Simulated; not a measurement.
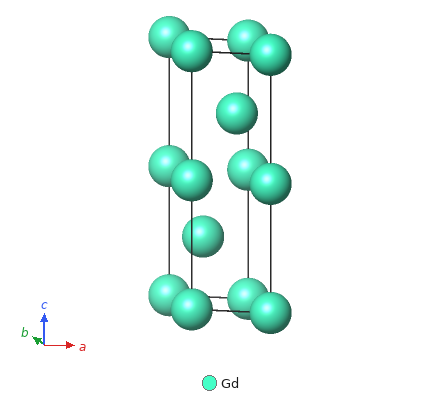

The structure; the drawing may span several cells.

Structure (in its standard cell), coordinates from a relaxation at fixed volume with the program, DFT PBE, spin-orbit coupling, plane waves, PAW; the starting structure was generated, so it need not be a known form of this composition:

```yaml
crystal:
  lattice:
    - [3.61859, 0.00000, 0.00000]
    - [-1.80929, 3.13379, 0.00000]
    - [0.00000, 0.00000, 11.68449]
  atoms:
    - { symbol: Gd, position: [0.00000, 0.00000, 0.00000] }
    - { symbol: Gd, position: [0.00000, 0.00000, 0.50000] }
    - { symbol: Gd, position: [0.33333, 0.66667, 0.25000] }
    - { symbol: Gd, position: [0.66667, 0.33333, 0.75000] }
```

**Predict the [100] zone-axis pattern (200 kV, kinematic, B = 0.5 Å²).**

The spots form a rectangular net whose two shortest vectors correspond to d = 11.68 Å and 3.13 Å, 90.0° apart. They are 0 0 1 (itself extinct) and 0 1 0. The pattern has symmetry 2mm. A screw axis and a glide plane both extinguish reflections such as 0 0 1, 0 0 3, 0 0 5; reflections such as 0 3 -1, 0 3 1, 0 3 -3 are allowed by the space group but vanish because the atoms sit on special positions; reflections such as 0 0 2, 0 0 6, 0 0 10 are allowed by the space group alone, but for these atoms absent or too weak to see.

Strongest reflections with d > 0.97 Å, one of each family (|F|² from tabulated Gaussian fits of the electron scattering factors, times a small damping for the curvature of the Ewald sphere):

```json
{"hkl": "0 0 4", "d (Å)": "2.921", "I (strongest = 100)": "100"}
{"hkl": "0 1 2", "d (Å)": "2.762", "I (strongest = 100)": "51"}
{"hkl": "0 0 8", "d (Å)": "1.461", "I (strongest = 100)": "27"}
{"hkl": "0 1 6", "d (Å)": "1.654", "I (strongest = 100)": "20"}
{"hkl": "0 1 1", "d (Å)": "3.027", "I (strongest = 100)": "20"}
{"hkl": "0 2 2", "d (Å)": "1.513", "I (strongest = 100)": "17"}
```

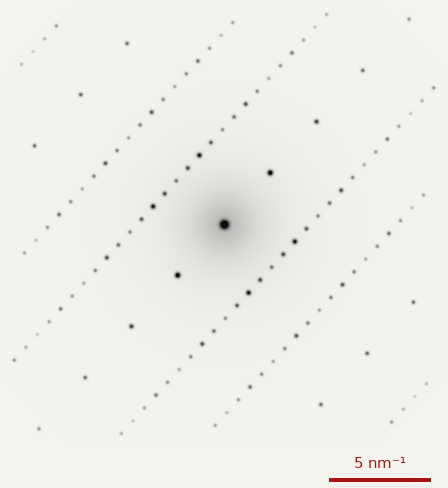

Calculated pattern, seen from the source side with [100] pointing towards the source.

Cost: the PBE fixed-volume relaxation with spin-orbit coupling behind this (4 atoms in its input) took 10 min of wall time on 4 threads (processor not recorded). The program was a development build.
